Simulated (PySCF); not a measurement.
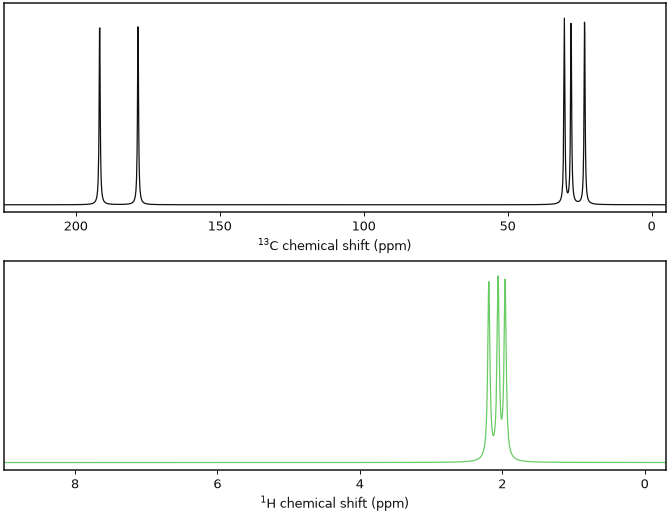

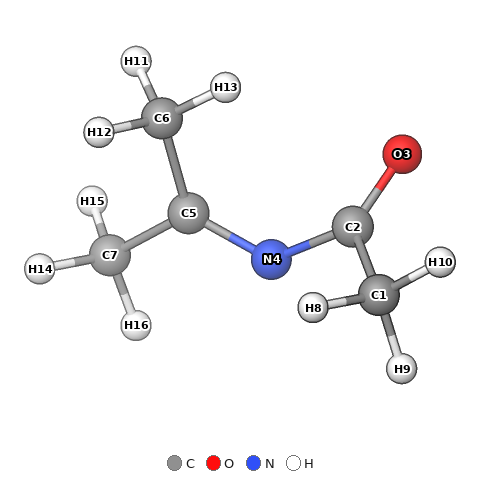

Spectrum and numbered structure of C₅H₉NO, SMILES CC(=O)N=C(C)C. GIAO shifts, PBE0/pcSseg-1 (IEF-PCM chloroform) with PySCF, at a PBE0-D3(BJ)/def2-SVP geometry (no frequency check), against TMS for ¹³C and TMS for ¹H computed at the same level. fully decoupled, line heights follow the number of nuclei, widths are arbitrary (no quadrupolar broadening); values of one conformer, averaged over methyl-type rotors and exact or near symmetry; other conformers aren't averaged in.

Q: Which ¹³C nuclei are the least shielded, and which the most?

A: Least shielded: C2 at 191.7 ppm. Most shielded: C6 at 23.3 ppm.

Q: Which atoms give which ¹H line?

A:
| δ (ppm) | nuclei | atoms |
| --- | --- | --- |
| 2.19 | 3 | H8, H9, H10 |
| 2.06 | 3 | H14, H15, H16 |
| 1.96 | 3 | H11, H12, H13 |

Time and hardware: the PBE0/pcSseg-1 NMR shielding run behind this (16 atoms in its input) took 15 s of wall time on one thread of Intel Xeon 6975P-C, with a peak memory of 0.91 GiB. The host was shared with other jobs, which can slow a run.
